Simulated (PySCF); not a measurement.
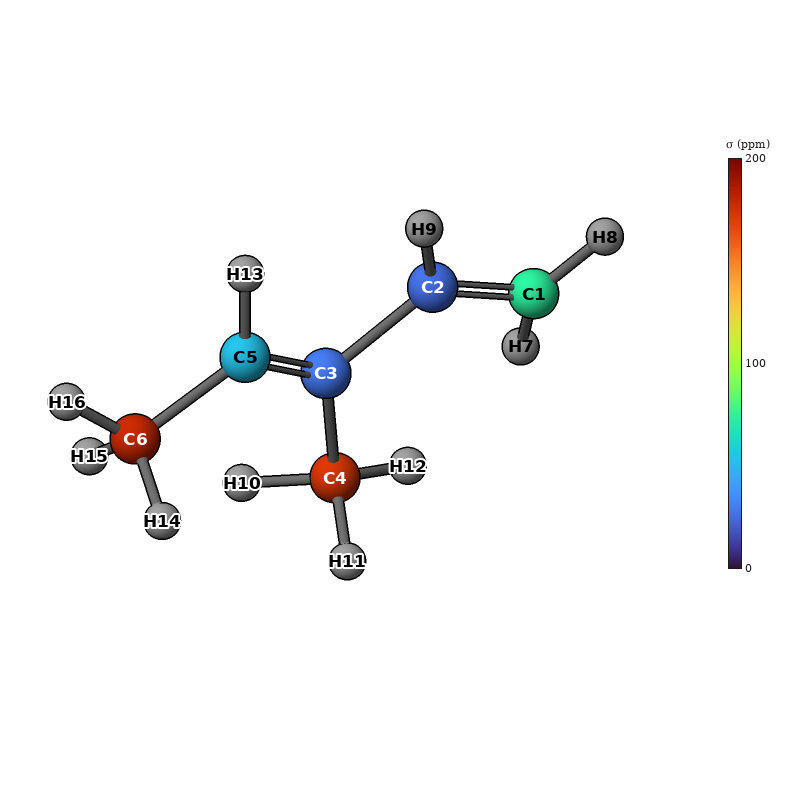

Atoms are coloured by their isotropic NMR shieldings (C only, the others grey). Geometry: a frame of a GFN2-xTB molecular-dynamics simulation, not a minimum. Level of theory: GIAO PBE0/pcSseg-1 NMR shielding, non-relativistic, gas phase (PySCF 2.14.0).

Give the isotropic NMR shieldings of the C atoms atom by atom.

```json
{"atom": "C1", "σ (ppm)": "73.6"}
{"atom": "C2", "σ (ppm)": "27.2"}
{"atom": "C3", "σ (ppm)": "29.7"}
{"atom": "C4", "σ (ppm)": "172.5"}
{"atom": "C5", "σ (ppm)": "52.0"}
{"atom": "C6", "σ (ppm)": "177.9"}
```

Cost: the PBE0/pcSseg-1 NMR shielding run behind this (16 atoms in its input) needed 35 s on one thread (processor not recorded).
